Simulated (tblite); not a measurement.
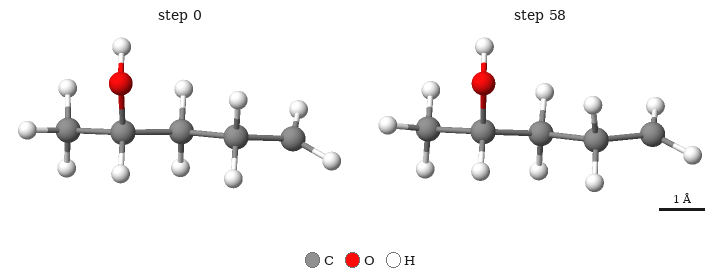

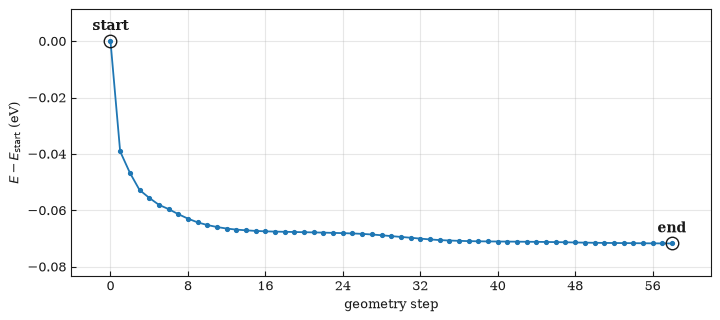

First and last geometry of a relaxation of C₅H₁₁O (multiplicity 2), with the history of the run. The picture is a ball-and-stick view, seen from a free direction.

Method: tblite 0.8.0, GFN2-xTB geometry optimisation, gas phase. 

**What do the curves and the structures tell?**

It converged. An H atom moves most after the best rigid fit: 0.17 Å. By element the largest moves are H 0.17 Å, C 0.10 Å, O 0.06 Å. Near-neighbour distances that change, for instance: C–C 1.498 → 1.470 Å, C–H 1.113 → 1.095 Å, C–C 1.515 → 1.532 Å, C–H 1.096 → 1.104 Å. Among the angles between lasting bonds that change: C–C–H 111.1° → 107.1°, C–C–H 107.8° → 110.3°, O–C–H 106.7° → 104.3°. Over 58 geometry steps the energy falls by 0.072 eV. Cost: 0.22 s on 1 thread of Arm Neoverse V2, on a shared host.

| step | E − E(0), eV |
| --- | --- |
| 0 | 0.0000 |
| 1 | -0.0391 |
| 2 | -0.0466 |
| 3 | -0.0528 |
| 4 | -0.0556 |
| 5 | -0.0580 |
| 6 | -0.0596 |
| 7 | -0.0613 |
| 8 | -0.0629 |
| 9 | -0.0643 |
| 10 | -0.0652 |
| 13 | -0.0668 |
| 15 | -0.0673 |
| 18 | -0.0676 |
| 20 | -0.0678 |
| 23 | -0.0680 |
| 25 | -0.0682 |
| 28 | -0.0688 |
| 30 | -0.0694 |
| 33 | -0.0703 |
| 35 | -0.0707 |
| 38 | -0.0710 |
| 40 | -0.0711 |
| 43 | -0.0711 |
| 45 | -0.0712 |
| 48 | -0.0714 |
| 50 | -0.0715 |
| 53 | -0.0716 |
| 55 | -0.0717 |
| 58 | -0.0717 |
